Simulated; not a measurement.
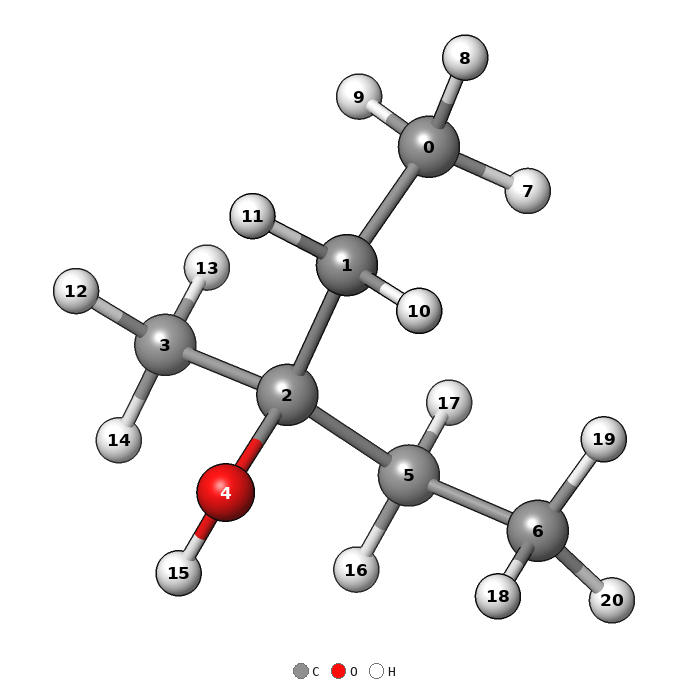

The structure as it stands in the input. Atoms are numbered from 0, in the order of the input.

Input:

```yaml
crystal:
  periodic: [false, false, false]
  atoms:
    - {symbol: C, position_ang: [1.113709, -1.519532, -0.903225]}
    - {symbol: C, position_ang: [0.999239, -0.006564, -0.859889]}
    - {symbol: C, position_ang: [-0.317143, 0.538502, -0.311470]}
    - {symbol: C, position_ang: [-1.481780, 0.202369, -1.231759]}
    - {symbol: O, position_ang: [-0.124501, 1.952986, -0.296747]}
    - {symbol: C, position_ang: [-0.620251, 0.043651, 1.106586]}
    - {symbol: C, position_ang: [0.472467, 0.317944, 2.123575]}
    - {symbol: H, position_ang: [1.048787, -1.962471, 0.093677]}
    - {symbol: H, position_ang: [2.074828, -1.816431, -1.328188]}
    - {symbol: H, position_ang: [0.333458, -1.972585, -1.519461]}
    - {symbol: H, position_ang: [1.808613, 0.412471, -0.255977]}
    - {symbol: H, position_ang: [1.126773, 0.409294, -1.864008]}
    - {symbol: H, position_ang: [-1.292438, 0.585616, -2.236663]}
    - {symbol: H, position_ang: [-1.651714, -0.874430, -1.294098]}
    - {symbol: H, position_ang: [-2.405381, 0.656981, -0.859016]}
    - {symbol: H, position_ang: [-0.952235, 2.362157, -0.028322]}
    - {symbol: H, position_ang: [-1.550720, 0.529019, 1.428194]}
    - {symbol: H, position_ang: [-0.845116, -1.027213, 1.070920]}
    - {symbol: H, position_ang: [0.758681, 1.371390, 2.108930]}
    - {symbol: H, position_ang: [1.369085, -0.273592, 1.924362]}
    - {symbol: H, position_ang: [0.135625, 0.070428, 3.132580]}
basis:
  gaussian: {orbitals: "6-31G*"}
hamiltonian: {xc: {name: r2SCAN}, dispersion: d3bj}
md: {timestep: 1 fs, n_steps: 50, ensemble: nve, temperature: 500, initial_velocities: maxwell_boltzmann, seed: 882}
```

Command:

```sh
dft run in.yaml --threads 2 --pin off --events-out ev --progress --plain --max-ram 22528MiB --backend cpu
```

Output (its end):

```
mean field -8491.69606226 eV, -312.0640744099 hartree, gradient 1.2e-5 eV, S^2 0.000000; 1 other end points of the search recorded, 0 dependent functions left out
the calculation of the forces begins
reference -8491.69607079 eV, -312.0640747231 hartree; 29, 29 occupied and 104, 104 virtual orbitals, 1761 factors
md step    50: t =    50.00 fs  T =   215.0 K  F+E_penalty+E_count = -8491.84734080 eV  E_kin = 0.528148 eV  conserved = -8491.31919318 eV  (47 SCF iters, 3 dispersion substeps)
Total energy: -8491.84734933 eV, -312.0696341069 hartree
Atom 0 at     1.229513    -1.529497    -0.794317 Å, force     1.022294    -1.147646    -0.460556 eV/Å
Atom 1 at     0.948342    -0.049835    -0.937667 Å, force    -0.076131     0.769040    -1.768921 eV/Å
Atom 2 at    -0.352285     0.515191    -0.342525 Å, force     0.061055     1.880047     0.572465 eV/Å
Atom 3 at    -1.553128     0.303889    -1.216686 Å, force    -0.299894     1.122311    -0.964412 eV/Å
Atom 4 at    -0.098829     1.953993    -0.265859 Å, force    -0.288787     1.051707     0.053734 eV/Å
Atom 5 at    -0.592739     0.026878     1.048711 Å, force    -1.834082    -0.915440     1.590272 eV/Å
Atom 6 at     0.455461     0.276573     2.109878 Å, force    -1.284711     0.727536     1.237569 eV/Å
Atom 7 at     1.303664    -1.747794     0.269242 Å, force     0.337188    -0.372670     0.279176 eV/Å
Atom 8 at     2.272450    -1.805190    -1.304077 Å, force    -2.310656     0.428958     0.969954 eV/Å
Atom 9 at     0.397163    -2.212835    -1.162035 Å, force     0.981266     0.841250    -0.032147 eV/Å
Atom 10 at     1.758487     0.583624    -0.555348 Å, force     0.111728    -0.288010     0.278731 eV/Å
Atom 11 at     0.945735     0.174908    -2.035012 Å, force    -0.143338     0.102757     0.541771 eV/Å
Atom 12 at    -1.379368     0.867029    -2.189496 Å, force    -0.335514    -0.873780     0.921994 eV/Å
Atom 13 at    -1.682606    -0.745818    -1.358442 Å, force    -0.195965    -1.074341    -0.656132 eV/Å
Atom 14 at    -2.504855     0.653752    -0.764685 Å, force     0.474554     0.134417    -0.009433 eV/Å
Atom 15 at    -0.886106     2.494076     0.064758 Å, force     0.981290    -1.548217    -0.526462 eV/Å
Atom 16 at    -1.529797     0.470323     1.518830 Å, force     0.537439    -0.223883    -1.065391 eV/Å
Atom 17 at    -0.830838    -1.044454     0.957053 Å, force     0.028911    -0.165265     0.261882 eV/Å
Atom 18 at     0.710242     1.333563     2.022257 Å, force     0.109065     0.274571     0.308628 eV/Å
Atom 19 at     1.353424    -0.260369     1.926481 Å, force     1.007476    -0.841246     0.214606 eV/Å
Atom 20 at    -0.006504     0.089089     3.165473 Å, force     1.116810     0.117906    -1.747327 eV/Å
Dipole moment:    -0.250361    -0.098802     0.064232 e Å
```

The calculation finished and met its thresholds.

Run time: the run behind this (21 atoms in its input) took 4.1 min of wall time on 2 threads of AMD EPYC 7R13. The host was shared, so the time is rough. The program was a development build.
